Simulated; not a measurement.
## Single-point calculation, with input and output: W

- system: W (I4₁/amd, 2 atoms in the cell)
- method: DFT, PBE, all-electron PAW with datasets made for the crystal, scalar-relativistic

It belongs to a series of runs on one base structure; here: volume scaled by 0.84, crystal datasets.

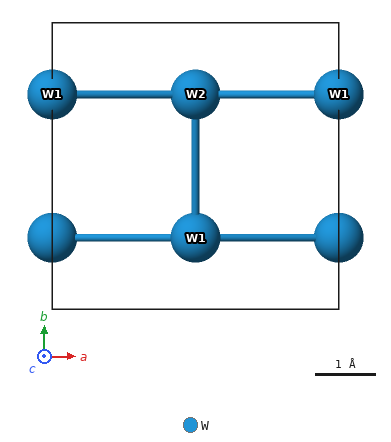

**Figure 1.** The structure as given in the input (ball-and-stick view of the cell 2 times as large as that of the calculation, set on its symmetry axes, along the c axis; atoms are numbered from 1 in the order of the input).

The input:
```yaml
crystal:
  lattice:
    - [-2.4100286407, 2.4100286407, 1.2739937375]
    - [2.4100286407, -2.4100286407, 1.2739937375]
    - [2.4100286407, 2.4100286407, -1.2739937375]
  atoms:
    - { symbol: W, position: [-0.375, -0.125, -0.25] }
    - { symbol: W, position: [0.375, 0.125, 0.25] }
kpoints:
  mp_grid: { grid: [16, 16, 16] }
scf:
  occupations: { method: fermi_dirac, width: 0.05 }
hamiltonian:
  xc: pbe
  pseudopotentials: { kind: all_electron, datasets: crystal }
output:
  forces: true
  stress: true
  eigenvalues: true
```

Machine: 1 thread of Intel Xeon @ 2.90GHz (Ice Lake), 64 GiB of memory available, shared host.

Launch command:
```bash
dft run input.yaml --threads 1 --pin off --max-ram 2048MiB --backend cpu --events-out ev --progress --plain --runs-dir out
```

What the program printed:
```
hamiltonian.pseudopotentials.datasets: crystal makes datasets for this crystal and solves the spheres of its atoms anew in each pass: cutoff 320.0 eV, the density's 1280.0 eV; recipe 28cfadb3803e.33, for an error of 0.50 meV an atom under PBE, 1.0 meV for the cell; an energy difference from a run of another recipe may be off by several times the error for the cell, under r2SCAN by more, where some 0.1 meV an atom stays at smaller errors; W in spheres of 1.244 Å, 14 of its electrons in bands, 14 on its site; only band paths and densities of states list, in semicore columns, the levels of the semicore shells that are solved separately: 4f of W
band count auto-derived: 21 (N_el = 28.0; filled up to band 14; 18 by the electrons, moments and atoms)
Engine: dft, x86_64-unknown-linux-gnu
Pseudopotentials: kind: all_electron
Pseudopotential: W, paw, valence charge 28, recommended cutoff 320 eV (normal), crystal/all_electron/pbe/scalar/gaussian/W, Koelling and Harmon's equation, gaussian nucleus
Functional definition: PBE
  parameter kappa = 0.804
  parameter beta = 0.06672455060314922
  exchange = pbe_x(kappa = kappa, mu = beta*pi^2/3)
  correlation = pbe_c(beta = beta)
Error: memory limit exceeded: the `scf loop` phase needs 2.54 GiB against the run's memory maximum of 2.00 GiB; largest carriers: site augmentations 2.12 GiB, unmodelled-tail allowance 0.28 GiB, ion tables 0.06 GiB, wavefunctions 0.04 GiB, density mixer 0.02 GiB; this run sums exchange and correlation above basis.xc_grid: 1 (its plan line states the level, which a resume's fixed deck keeps): xc box scratch, where this phase holds it, is freed by typing basis.xc_grid: 1 where that is served, the dense box, on which forces and the stress change with where the atoms sit on the grid; above 1 it holds sets of fields, each of the dense FFT grid's size, one where xc_sum_sets_ram_shed is told, and more where that grid is small for the threads, which a lower --threads can ease, or where more sets divide its points along the first axis more evenly among the threads; basis.xc_grid: 2 can take less where it holds more than four sets; beside a kernel that the sum folds it holds no such fields, which stand under nonlocal-correlation fold; on files that bring a core charge a lower level frees more under converged xc re-evaluation or converged xc re-evaluation excess, where this phase holds it, and far more under ion tables or, behind the SCF, source scf tables, which hold that charge on the exchange–correlation grid, the cube of the level in points for each point of the dense grid (where the key is left out runs that use forces, runs that use the stress, dielectric runs by a finite field, finite-displacement phonons, runs of phonons.displacement_patterns under a GGA or a meta-GGA, phonons by method: dfpt, dielectric runs by the response, runs on support functions, runs on PAW files under a meta-GGA or a hybrid on one, runs at kind: all_electron or under a hybrid on a GGA, runs under a text's formulas of a gradient, and runs on PAW files that evaluate rPW86 or Becke's exchange or LYP's correlation can take a finer level, which can go by the root key accuracy; a number is taken as typed; a frozen pass over a finer state takes that state's level too); a lower level also moves a phonon response's frequencies, a U that a linear-response series measures and a field's Born charges, by the response (dielectric, § Limitations, in the input reference) or by a finite field; with basis.ecutrho_ratio left out a phonons.method: dfpt run under a GGA can take a denser grid at level 1, and more memory; under checkpoint.post_process_only, output.atomic_orbital_hamiltonian's pass stands at its saved state's level: that level is lowered only in the run that saves the state, and a lower --threads takes less chiefly on a dense grid that is small for the threads; these 21 bands are the automatic count; the count by the electrons, moments and atoms is 18; an scf.n_extra_bands on which a cell solves 18 bands in all can need less memory (or more, where it leaves more of the atoms' orbitals to be made) and can leave out the levels over it with their charge, which can shift the free energy and, with no warning, what is differenced from one; wavefunction blocks cannot be spilled: a run that solves its atoms' spheres anew in each pass reads every wavefunction block at once
with nothing else changed it takes a maximum of at least 2.55 GiB, with nothing to spare, and 2.80 GiB leaves up to a tenth: --max-ram 2.80GiB where that set the maximum, else more of the term that did, and with no share typed, where 2.80 GiB is over 0.88 of the host's memory or its container's limit, a share of 0.88 or more that holds the maximum too (--max-ram-frac F), where one does; The budget is ten elevenths of this run's memory maximum, which was set by `override`, `--max-ram`. Only more of that lifts it, as far as the next of its terms, where there is one: `probe`, the memory found free on the host or within its container's limit (plus what this process already holds); `hard-limit-fraction`, `--max-ram-frac`'s share of the host's memory or its container's limit, at most the whole. Or run on fewer --threads (every phase holds memory for each worker), or reduce the deck (k-points, bands, cutoff, basis.xc_grid; a resume cannot: its deck is fixed); --dry-run prints the memory plan (there is none under scf.eigensolver.kind: dense, nor of a phonons: deck that is refused for the q-mesh of its integrals; under relax.cell it leaves out what runs after the relaxation; the manual's page Python interface lists what else it leaves out, under The engine at run.memory_plan())
```

Outcome:

```tsv
quantity	value
outcome	refused by the program
space group (tolerance 0.01 Å)	I4₁/amd (141)
```

Diagnosis:

The program refused the input: “memory limit exceeded: the `scf loop` phase needs 2.54 GiB against the run's memory maximum of 2.00 GiB; largest carriers: site augmentations 2.12 GiB, unmodelled-tail allowance 0.28 GiB, ion tables 0.06 GiB, wavefunctions 0.04 GiB, density mixer 0.02 GiB …”

Run time: the run behind this (2 atoms in its input) lasted 0.5 s of wall time on one thread of Intel Xeon Platinum 8375C (Ice Lake). The machine was shared with other jobs. The program was a development build.
